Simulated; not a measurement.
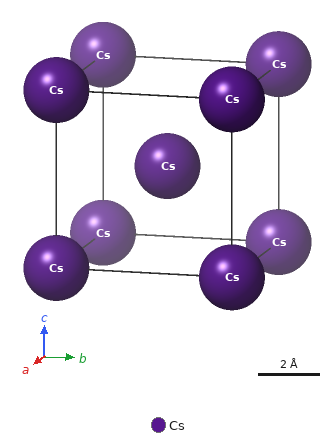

**Figure 1.** The input geometry (spheres-only view of the cell 2 times as large as that of the calculation, set on its symmetry axes, seen slightly off an axis). An atom can appear more than once, as a periodic image.

# Cs: single-point calculation

- system: Cs (Im-3m, 1 atom in the cell)
- method: DFT PBE, spin-orbit coupling, plane waves, PAW

It belongs to a series of runs on one base structure; here: volume × 0.96, atoms carried along.

**Output**
```
Engine: dft, aarch64-unknown-linux-gnu
Pseudopotentials: kind: paw_fr
Pseudopotential: Cs, paw_fr, valence charge 9, recommended cutoff 420 eV (normal), Cs.paw#standard-fr
Functional definition: PBE
  parameter kappa = 0.804
  parameter beta = 0.06672455060314922
  exchange = pbe_x(kappa = kappa, mu = beta*pi^2/3)
  correlation = pbe_c(beta = beta)
non-collinear run that drives no moment, with spin-orbit: no starting moment large enough to seed its density (crystal.atoms[].spin), no starting occupations that ask for one, no magnetisation constraint and no magnetic field, so the semilocal B_xc is pinned to zero
Crystal: 1 atoms, lattice volume = 106.294 Å³
Basis set: ecut = 420 eV, 2093 PW (Γ), exchange–correlation on 72×72×72 points (8 copies of the dense FFT grid, shifted against one another)
Bands: 18, of which v1, the nominal top of the filled ones, is band 9 counted from 1 (8 counted from 0)
Symmetry: 48 space group operations + 48 with time reversal
Magnetic group: BNS 229.141 (UNI 1643), of the structure as read, at distance tolerance 4.7e-5 Å
k-points: 8 of 64
Projection manifold: j_resolved (fully-relativistic pseudo-atomic orbitals)
Non-local potential: Cs, projectors of the file, l = 0: 3, l = 1: 4, l = 2: 4, l = 3: 4
PAW form: soft (Blöchl's): semilocal exchange-correlation on the pseudo side does not see the compensation charge
PAW one-centre angular grid: Cs, 194 points (default); XC on 64 Gauss nodes
Initial density: superposition of atomic densities (chi_scale 0.1, normalization cell)
Initial wavefunctions: pseudopotential atomic-orbital guess
Functional: x = pbe(κ = 0.804, μ = 0.2195149727645171), c = pbe(β = 0.06672455060314922)
SCF iter   1: F=—  HF=-5674.961178 eV  |F-HF|=—  |Δ(HF+E_count)|=         —  Δρ=2.38e-3  dr2=1.95e-2  dr2_m=0.00e0 (ungated)  ethr=3.10e-3  |M|=0.00e0 ∫|m|=0.00e0 μB  |m|>n=0.0e0 m-floor=0.0e0 τ_xc=0.0e0  β_m=0.30  ⟨swp⟩=7.6  Hψ=467  notcnv=0
preconditioner: auto → Kerker (q_TF=auto, 1.808 Å⁻¹)  [metal: Δε(μ)=0.039 eV  Ē_g=2.802 eV  σ=0.050 eV  W_gap=0.41  n_scr=12 (ndim 8)  ℏωp=3.6 eV  f_vac=0.000  D(μ)=9.50/eV (n_scr^D=134)]
spin=Noncollinear: Kerker preconditioning applied to the charge; magnetization (m_x, m_y, m_z) channels mix plain (no charge-response kernel on spin).
SCF iter   2: F=—  HF=-5674.958999 eV  |F-HF|=—  |Δ(HF+E_count)|=   2.18e-3  Δρ=1.86e-3  dr2=1.30e-2  dr2_m=0.00e0 (ungated)  ethr=2.16e-4  |M|=0.00e0 ∫|m|=0.00e0 μB  |m|>n=0.0e0 m-floor=0.0e0 τ_xc=0.0e0  β_m=0.54  ⟨swp⟩=1.4  Hψ=110  notcnv=0  defer=12
SCF iter   3: F=—  HF=-5674.955213 eV  |F-HF|=—  |Δ(HF+E_count)|=   3.79e-3  Δρ=6.50e-4  dr2=1.06e-3  dr2_m=0.00e0 (ungated)  ethr=1.45e-4  |M|=0.00e0 ∫|m|=0.00e0 μB  |m|>n=0.0e0 m-floor=0.0e0 τ_xc=0.0e0  β_m=0.82  ⟨swp⟩=2.1  Hψ=108  notcnv=0  defer=12
SCF iter   4: F=—  HF=-5674.955559 eV  |F-HF|=—  |Δ(HF+E_count)|=   3.46e-4  Δρ=2.96e-4  dr2=1.87e-4  dr2_m=0.00e0 (ungated)  ethr=1.18e-5  |M|=0.00e0 ∫|m|=0.00e0 μB  |m|>n=0.0e0 m-floor=0.0e0 τ_xc=0.0e0  β_m=0.79  ⟨swp⟩=2.6  Hψ=95  notcnv=0  defer=12
SCF iter   5: F=—  HF=-5674.955519 eV  |F-HF|=—  |Δ(HF+E_count)|=   4.05e-5  Δρ=4.31e-5  dr2=3.28e-6  dr2_m=0.00e0 (ungated)  ethr=2.08e-6  |M|=0.00e0 ∫|m|=0.00e0 μB  |m|>n=0.0e0 m-floor=0.0e0 τ_xc=0.0e0  β_m=0.90  ⟨swp⟩=2.6  Hψ=94  notcnv=0  defer=12
SCF iter   6: F=—  HF=-5674.955513 eV  |F-HF|=—  |Δ(HF+E_count)|=   5.83e-6  Δρ=1.08e-5  dr2=2.07e-7  dr2_m=0.00e0 (ungated)  ethr=3.64e-8  |M|=0.00e0 ∫|m|=0.00e0 μB  |m|>n=0.0e0 m-floor=0.0e0 τ_xc=0.0e0  β_m=0.95  ⟨swp⟩=2.4  Hψ=95  notcnv=0  defer=12
SCF iter   7: F=-5674.955513 eV  HF=-5674.955513 eV  |F-HF|=1.72e-8  |Δ(HF+E_count)|=   4.36e-7  Δρ=2.26e-6  dr2=7.01e-9  dr2_m=0.00e0 (ungated)  ethr=1.11e-9  |M|=0.00e0 ∫|m|=0.00e0 μB  |m|>n=0.0e0 m-floor=0.0e0 τ_xc=0.0e0  ⟨swp⟩=9.2  Hψ=414  notcnv=0
Converged-ψ floor refinement (derivative, response, wavefunction or occupation consumer): ⟨swp⟩=8.4  Hψ=908  notcnv=0
SCF 1 converged in 7 iterations: F = -5674.955513 eV  dr2 = 7.01e-9
  greatest PAW one-centre occupation: 0.930 electrons in one spin orbital (limit 2), on the Cs atom at site 0 (counted from 0), in its partial waves of l = 0
```

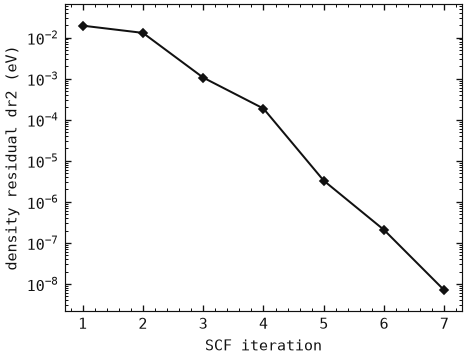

**Figure 2.** Convergence of the self-consistent field: density residual dr2 against the SCF iteration. The residual falls at every step.

```
SCF converged after 7 iterations
Magnetization: |M| = 0.0000 μB,  M = (+0.0000, +0.0000, +0.0000) μB
Absolute magnetization: 0.0000 μB (∫|m|)
  site 0: m = (+0.0000, +0.0000, +0.0000) μB, |m| = 0.0000 μB  (R = 2.13 Å)
Free energy (F): -5674.955513 eV
Harris-Foulkes:  -5674.955513 eV  (|F-HF|=1.72e-8)
Internal energy: -5674.943354 eV  (E = F + TS)
E sigma→0 (E₀):  -5674.949434 eV
Entropy (-TS):   -0.012159 eV (-12.159 meV/atom)
Fermi energy:    2.604624 eV
--- Per-component energies (eV) ---
  E_band       = -88.787518
  E_kinetic    = 141.170481
  E_local      = -379.198676  (includes V_loc(G=0)·N_el)
  E_nonlocal   = 30.169540
  E_hartree    = 132.409259
  E_xc         = -172.967735
  E_vxc        = -124.663903  (∫ρ·V_xc dr)
  E_paw        = -5070.918730  (= ΣΔE_a)
  E_vpaw       = -21.084116  (= ΣTr[D̂ρ^β])
  E_aug_tail   = -0.000001  (compensation charges beyond the density's cutoff)
  E_ewald      = -355.607493
  E_smearing   = -0.012159  (= −TS)
  E_closure    = -0.000000  (closes the sum)
  Σ components = -5674.955513   (vs F -5674.955513, Δ=0.00e0)
--- Forces (eV/Å), atoms counted from 1 ---
  atom   1  Cs    -0.00000000     0.00000000     0.00000000
  max |Σ_I F_I| component: 3.29e-31 eV/Å
--- Stress (GPa, compression-positive) ---
        0.185921       0.000000      -0.000000
       -0.000000       0.185921       0.000000
        0.000000       0.000000       0.185921
  P = ⅓ Tr σ = 0.1859 GPa (1.859 kbar)
--- Band table (eV; the first three rows and the last of 8) ---
  k-point 0: bands = ["-21.1986", "-21.1986", "-9.0996", "-9.0996", "-7.4507", "-7.4507", "-7.4507", "-7.4507", "0.8243", "0.8243", "5.1044", "5.1044", "5.1044", "5.1044", "5.1531", "5.1531", "6.0427", "6.0427"]
  k-point 1: bands = ["-21.1937", "-21.1937", "-9.1306", "-9.1306", "-7.5275", "-7.5275", "-7.4660", "-7.4660", "1.5187", "1.5187", "4.3249", "4.3249", "4.5772", "4.5772", "5.8503", "5.8503", "5.8778", "5.8778"]
  k-point 2: bands = ["-21.1888", "-21.1888", "-9.1620", "-9.1620", "-7.5994", "-7.5994", "-7.4807", "-7.4807", "2.5839", "2.5839", "3.5377", "3.5377", "4.2145", "4.2145", "5.9047", "5.9047", "6.5305", "6.5305"]
  k-point 7: bands = ["-21.1812", "-21.1812", "-9.1958", "-9.1958", "-7.5938", "-7.5938", "-7.5938", "-7.5938", "3.1596", "3.1596", "3.1596", "3.1596", "5.5670", "5.5670", "5.8788", "5.8788", "5.8788", "5.8788"]
--- Löwdin populations: 1 site ---
  site symbol       q [e]
     0     Cs      8.9607
  spilling = 0.004365 (of n_electrons = 9.000000)
--- Topological invariants of the lowest 9 bands, as many as the electrons (of this functional, at the state reached) ---
  no Z2 indices: the filled and the empty bands touch
  bands 9 and 10 are not found separated in these cells of the mesh, within one of each symmetry-equivalent set of those that the search began with, neighbours on one line: 10
    smallest gap kept 0 eV, known to 3.8e-4 eV, at k = (0.2500, 0.2500, 0.5000) in reciprocal vectors, cells: 10
  smallest direct gap kept (no minimum is searched for): 0 eV, known to 3.8e-4 eV, at k = (0.0000, 0.0000, 0.0000) in reciprocal vectors
  plane       ν
  k1 = 0      –   in a cell that reaches it, or an image of one, bands 9 and 10 touch: smallest gap kept 0 eV, known to 3.8e-4 eV, at k = (0.0000, 0.0000, 0.0000) in reciprocal vectors
  k1 = 1/2    –   in a cell that reaches it, or an image of one, bands 9 and 10 touch: smallest gap kept 0 eV, known to 3.8e-4 eV, at k = (0.0000, 0.0000, 0.5000) in reciprocal vectors
  k2 = 0      –   in a cell that reaches it, or an image of one, bands 9 and 10 touch: smallest gap kept 0 eV, known to 3.8e-4 eV, at k = (0.0000, 0.0000, 0.0000) in reciprocal vectors
  k2 = 1/2    –   in a cell that reaches it, or an image of one, bands 9 and 10 touch: smallest gap kept 0 eV, known to 3.8e-4 eV, at k = (0.0000, 0.0000, 0.5000) in reciprocal vectors
  k3 = 0      –   in a cell that reaches it, or an image of one, bands 9 and 10 touch: smallest gap kept 0 eV, known to 3.8e-4 eV, at k = (0.0000, 0.0000, 0.0000) in reciprocal vectors
  k3 = 1/2    –   in a cell that reaches it, or an image of one, bands 9 and 10 touch: smallest gap kept 0 eV, known to 3.8e-4 eV, at k = (0.0000, 0.0000, 0.5000) in reciprocal vectors
```

**File populations.tsv**
```
# site	symbol	l	j	q
# orbitals = lowdin
# n_electrons = 9.000000
# spilling = 0.004365
0	Cs	0_5S	0.5	1.993350
0	Cs	0_6S	0.5	0.979065
0	Cs	1_5P	0.5	1.996756
0	Cs	1_5P	1.5	3.991546
```

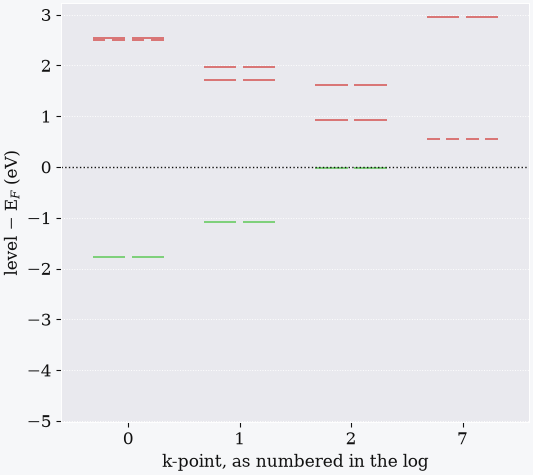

**Figure 3.** Kohn–Sham levels near the Fermi level (dotted) at the few k-points that the log prints; levels within 0.02 eV of each other stand side by side. The system is metallic on the full mesh.

This output came from the following input.

**The input**
```yaml
crystal:
  lattice:
    - [-2.9841169468, 2.9841169468, 2.9841169468]
    - [2.9841169468, -2.9841169468, 2.9841169468]
    - [2.9841169468, 2.9841169468, -2.9841169468]
  atoms:
    - { symbol: Cs, position: [0.0, 0.0, 0.0] }
basis:
  ecutwfc: 420
  ecutrho_ratio: 4
kpoints:
  mp_grid: { grid: [4, 4, 4] }
hamiltonian:
  xc: pbe
scf:
  occupations: { method: gaussian, width: 0.05 }
output:
  forces: true
  stress: true
  eigenvalues: true
  populations: true
  topological_invariants: true
magnetization:
  noncollinear: true
  spin_orbit: true
```

Launch command:
```bash
dft run input.yaml --threads 4 --pin off --max-ram 9216MiB --backend cpu --events-out ev --progress --plain --runs-dir out
```

**Key numbers**

| quantity | value |
| --- | --- |
| outcome | converged |
| space group (tolerance 0.01 Å) | Im-3m (229) |
| electrons treated | 9 |
| free energy | −5674.9555 eV |
| Fermi energy | 2.605 eV |
| gap on the k-point mesh | none (metallic) |
| net moment of the cell | 0.00 μB |
| integrated absolute moment | 0.00 μB |
| pressure | 0.19 GPa |
| largest force (length of the vector) | under 0.001 eV/Å |
| hardware | 4 threads of Arm Neoverse V1, 24 GiB of memory available, shared host |
| wall time | 1.6 s (CPU time 5.4 s) |
| peak memory | 0.51 GiB |
